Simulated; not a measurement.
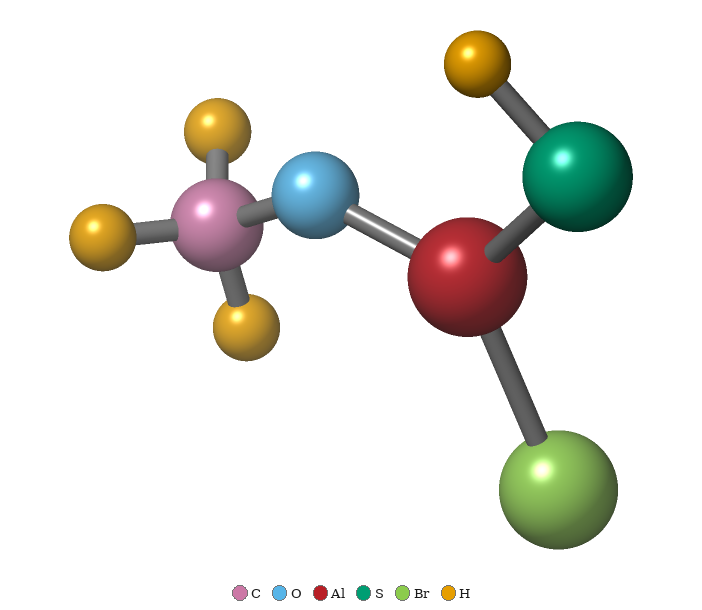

Ball-and-stick drawing of a structure.

Computed geometry: PBE0-D4/def2-TZVP optimisation.

Describe the molecule.

It has 9 atoms: 1 carbon, 4 hydrogen, 1 aluminium, 1 bromine, 1 oxygen and 1 sulfur (CH₄AlBrOS). Its SMILES string is `C[O][Al]([SH])[Br]`. The point group is Cs. Coordination: 1 C tetrahedral; 1 O bent; 1 Al trigonal planar; 1 S bent.

The parts below concern this one geometry. Atoms keep their numbers from picture to picture.

Shape

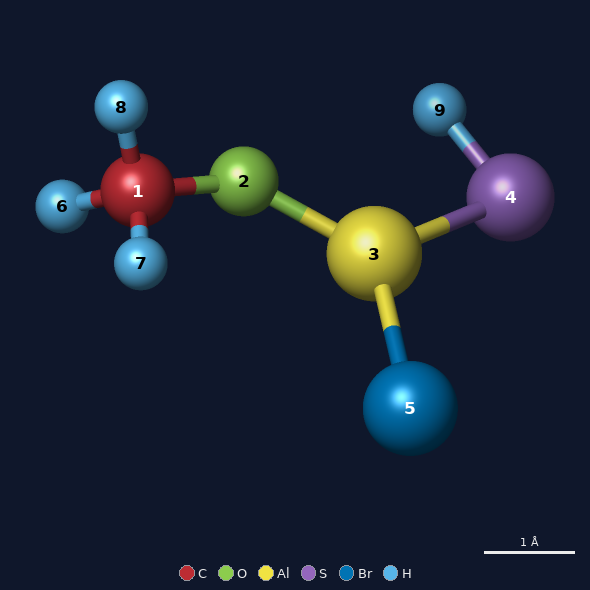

The atoms are numbered.

What are the angles O2–C1–H7, O2–C1–H6, C1–O2–Al3, O2–Al3–S4, O2–Al3–Br5, S4–Al3–Br5, Al3–S4–H9?

```csv
angle,degrees
O2–C1–H7,112.3
O2–C1–H6,109.8
C1–O2–Al3,136.0
O2–Al3–S4,119.6
O2–Al3–Br5,120.8
S4–Al3–Br5,119.6
Al3–S4–H9,91.4
```

Levels of theory compared

Program: an electronic-structure code.

Tabulate HOMO–LUMO gap (eV), dipole (D), HOMO energy (eV) at these levels: B3LYP-D4/def2-TZVPP; PBE-D4/def2-TZVPP; r2SCAN-D4/def2-TZVPP; ωB97M-V/def2-TZVPP.

```tsv
level	HOMO–LUMO gap (eV)	dipole (D)	HOMO energy (eV)
B3LYP-D4/def2-TZVPP	6.64	1.83	−7.61
PBE-D4/def2-TZVPP	5.06	1.78	−6.62
r2SCAN-D4/def2-TZVPP	5.78	1.89	−6.93
ωB97M-V/def2-TZVPP	11.02	1.85	−10.08
```

Thermal motion

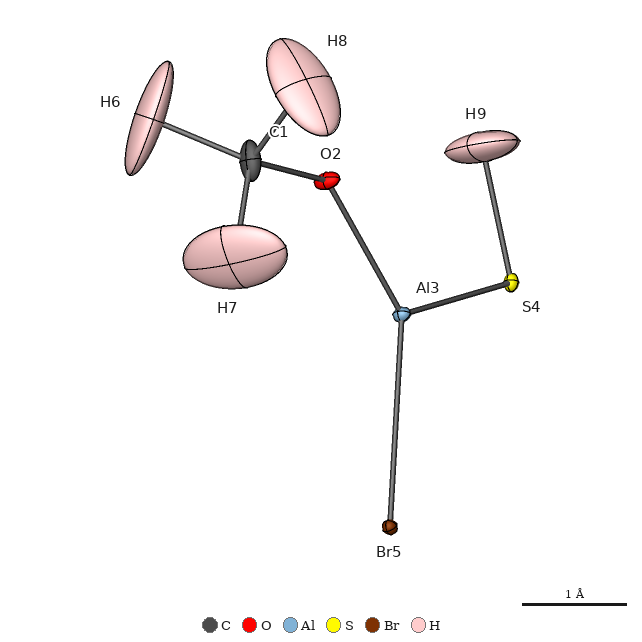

Displacement ellipsoids at the 50 % level, from the internal vibrations of the free molecule (harmonic, no overall translation or rotation; no half-axis is drawn under 0.075 Å). Vibrations computed with RKS PBE0-D4/def2-TZVP. Temperature: 100 K.

List U_eq and the three principal root-mean-square amplitudes for each kind of atom.

```tsv
atom	U_eq (Å²)	rms amplitudes (Å)
C1	0.0085	0.052, 0.075, 0.131
O2	0.0046	0.047, 0.057, 0.091
Al3	0.0024	0.039, 0.046, 0.060
S4	0.0022	0.032, 0.043, 0.060
Br5	0.00066	0.007, 0.028, 0.034
H6, H8	0.0622	0.093, 0.194, 0.375
H7	0.0652	0.099, 0.218, 0.372
H9	0.0359	0.093, 0.181, 0.257
```

Vibrations

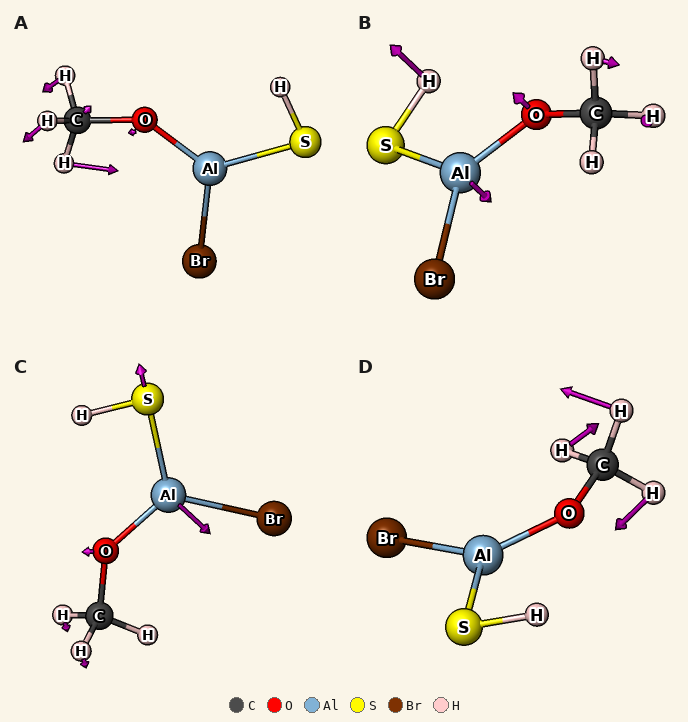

4 normal modes of one molecule or complex, as arrows. Harmonic vibrations computed with RKS PBE0-D4/def2-TZVP at a stationary point of the same level.

**Match the panels to the wavenumbers 217 cm⁻¹, 558 cm⁻¹, 1180 cm⁻¹, 1501 cm⁻¹.**

A: 1180 cm⁻¹
B: 217 cm⁻¹, a torsion or out-of-plane motion in which bond lengths and bond angles hardly change
C: 558 cm⁻¹
D: 1501 cm⁻¹, H–C–H bending

Wall-clock times with 9 atoms in the input: PBE-D4/def2-TZVPP single point, 2.5 s; r2SCAN-D4/def2-TZVPP single point, 4.7 s; B3LYP-D4/def2-TZVPP single point, 4.9 s; wB97M-V/def2-TZVPP single point, 12 s; PBE0-D4/def2-TZVP relaxation, 45 s; PBE0-D4/def2-TZVP vibrational analysis, 2.3 min. They ran on 4 threads (processor not recorded). Each time covers all that its run computed. The program was a development build.
